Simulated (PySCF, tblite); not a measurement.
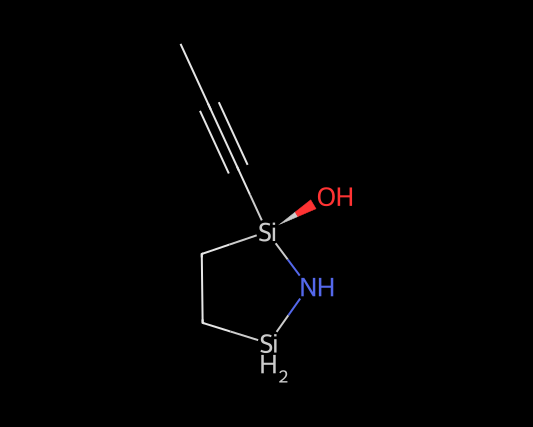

Write the SMILES.

Answer. CC#C[Si@@]1(O)CC[SiH2]N1

What is the molecular formula?

Answer. C5H11NOSi2.

An optimisation with GFN2-xTB gave a structure of which point group?

Answer. C1.

The parts below concern this one geometry. Atoms keep their numbers from picture to picture. The computed structure is the end point of a GFN2-xTB optimisation. A GFN2-xTB frequency run at this geometry shows a minimum.

## Shape

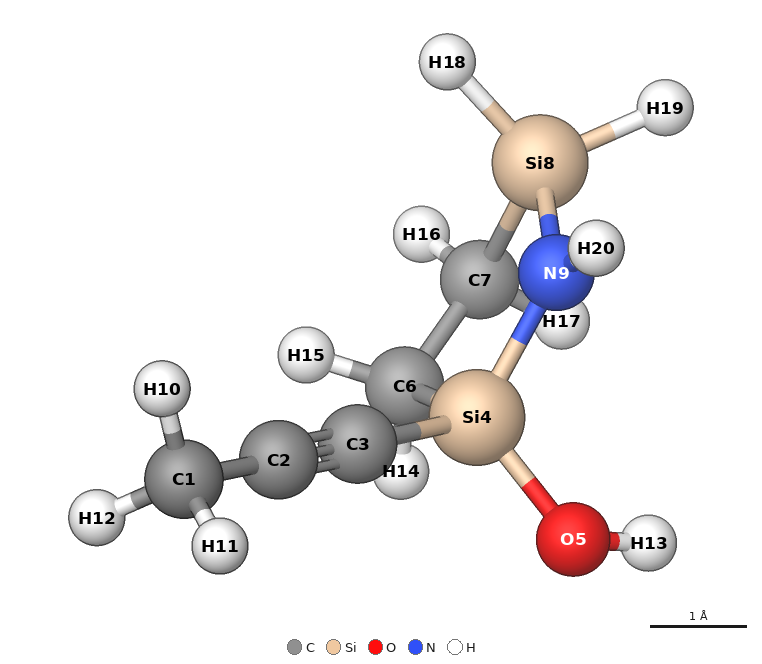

Atoms carry their numbers in the input. A GFN2-xTB frequency run at this geometry shows a minimum.

Which atoms are bonded, and how long are the bonds? Leave out bonds to hydrogen.

```json
{"bond": "C1–C2", "length (Å)": "1.446", "order": "single"}
{"bond": "C2–C3", "length (Å)": "1.204", "order": "triple"}
{"bond": "C3–Si4", "length (Å)": "1.845", "order": "single"}
{"bond": "Si4–O5", "length (Å)": "1.634", "order": "single"}
{"bond": "Si4–C6", "length (Å)": "1.903", "order": "single"}
{"bond": "Si4–N9", "length (Å)": "1.741", "order": "single"}
{"bond": "C6–C7", "length (Å)": "1.535", "order": "single"}
{"bond": "C7–Si8", "length (Å)": "1.902", "order": "single"}
{"bond": "Si8–N9", "length (Å)": "1.726", "order": "single"}
```

## NMR shielding

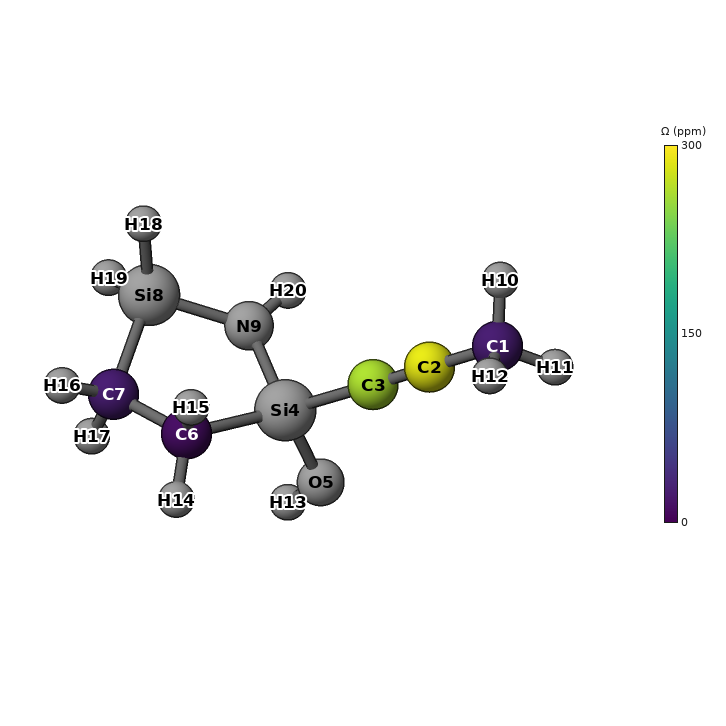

The C atoms are coloured by the span of their shielding tensor. A GFN2-xTB frequency run at this geometry shows a minimum. Level of theory: GIAO PBE0/pcSseg-1 NMR shielding, non-relativistic, gas phase (PySCF 2.14.0). Principal shieldings σ11 ≤ σ22 ≤ σ33, span Ω = σ33 − σ11, skew κ = 3(σiso − σ22)/Ω.

Give the shielding tensors of the C atoms.

| atom | σ11 | σ22 | σ33 | σiso | Ω | κ |
| --- | --- | --- | --- | --- | --- | --- |
| C1 | 172.7 | 173.3 | 197.9 | 181.3 | 25.2 | 0.95 |
| C2 | −18.7 | −9.9 | 268.0 | 79.8 | 286.7 | 0.94 |
| C3 | 10.6 | 18.8 | 272.7 | 100.7 | 262.2 | 0.94 |
| C6 | 170.4 | 171.8 | 182.7 | 174.9 | 12.3 | 0.77 |
| C7 | 167.8 | 179.8 | 192.9 | 180.2 | 25.1 | 0.04 |

Shieldings and span in ppm.

## Quadrupole coupling

A GFN2-xTB frequency run at this geometry shows a minimum. Electric field gradients from the ground-state density, PBE0/pcSseg-1 (PySCF 2.14.0), non-relativistic apart from any core potentials.

Give the largest field-gradient component, the quadrupole coupling constant and the asymmetry for 17O at O5 (Q = −25.6 mb), 14N at N9 (Q = 20.44 mb).

```
atom  V_zz (a.u.)  e²qQ/h (MHz)     η
  O5        1.519         −9.14  0.43
  N9       −0.670         −3.22  0.49
```

## Electronic properties

A GFN2-xTB frequency run at this geometry shows a minimum. Level of theory: PBE0/pcSseg-1, gas phase (PySCF 2.14.0).

What is the HOMO energy (Kohn–Sham orbital)?

Answer. −7.15 eV.

Estimate the dipole moment.

Answer. 0.43 D.

Give the HOMO–LUMO gap at this level.

Answer. 7.68 eV.

## Charges

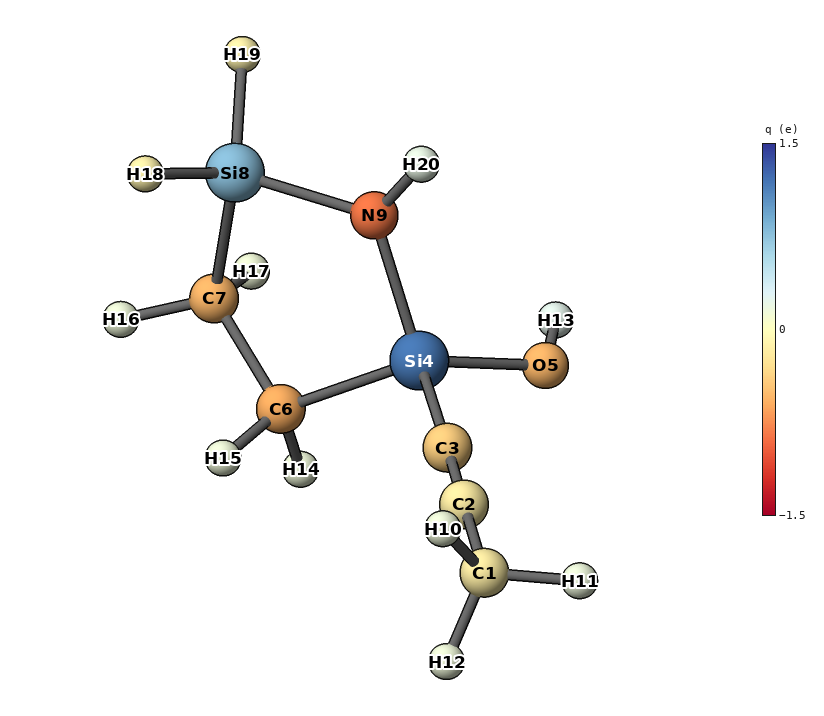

Atoms are coloured by their Mulliken charges. A GFN2-xTB frequency run at this geometry shows a minimum. Level of theory: PBE0/pcSseg-1, gas phase (PySCF 2.14.0).

Give the Mulliken charges atom by atom.

```json
{"atom": "C1", "value (e)": "−0.16"}
{"atom": "C2", "value (e)": "−0.15"}
{"atom": "C3", "value (e)": "−0.39"}
{"atom": "Si4", "value (e)": "1.16"}
{"atom": "O5", "value (e)": "−0.53"}
{"atom": "C6", "value (e)": "−0.58"}
{"atom": "C7", "value (e)": "−0.54"}
{"atom": "Si8", "value (e)": "0.77"}
{"atom": "N9", "value (e)": "−0.83"}
{"atom": "H10", "value (e)": "0.15"}
{"atom": "H11", "value (e)": "0.15"}
{"atom": "H12", "value (e)": "0.15"}
{"atom": "H13", "value (e)": "0.24"}
{"atom": "H14", "value (e)": "0.15"}
{"atom": "H15", "value (e)": "0.15"}
{"atom": "H16", "value (e)": "0.14"}
{"atom": "H17", "value (e)": "0.14"}
{"atom": "H18", "value (e)": "−0.11"}
{"atom": "H19", "value (e)": "−0.12"}
{"atom": "H20", "value (e)": "0.21"}
```

Mulliken values depend strongly on the basis set and can even reverse the polarity of a bond. The geometry is semi-empirical. Around Si such bond lengths and angles can be off by a tenth of an ångström or more and by several degrees, and values that hang on the shape move with them.

Wall time with 20 atoms in the input: PBE0/pcSseg-1 NMR shielding in PySCF, 1.8 min, on one thread of Arm Neoverse N1. The hosts were shared, so the times are rough.
